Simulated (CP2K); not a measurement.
# Acetylcyclopropane: bond lengths and angles

Acetylcyclopropane (C₅H₈O), its geometry optimised with PBE in CP2K. Hydrogen atoms carry no label.

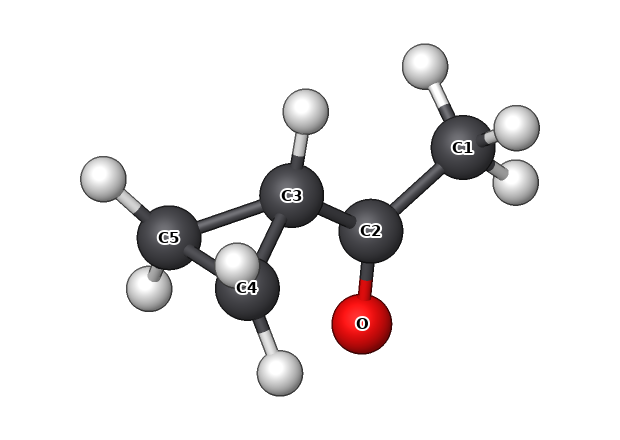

The atoms other than hydrogen don't lie in one plane. Among the bonds without hydrogen the shortest is a C–O bond with 1.231 Å, the longest a C–C bond with 1.529 Å.

```
 bond  length (Å)
C1–C2       1.515
 C2–O       1.231
C2–C3       1.492
C3–C4       1.529
C3–C5       1.528
C4–C5       1.491
```

| angle | degrees |
| --- | --- |
| C1–C2–O | 121.7 |
| C1–C2–C3 | 116.6 |
| O–C2–C3 | 121.7 |
| C2–C3–C4 | 117.2 |
| C2–C3–C5 | 117.5 |
| C4–C3–C5 | 58.4 |
| C3–C4–C5 | 60.8 |
| C3–C5–C4 | 60.8 |

Measured cost: 6.1 min on 2 threads of Arm Neoverse V1, shared host (CP2K, relaxation, PBE, C5H8O, 14 atoms, basis TZV2P-MOLOPT).
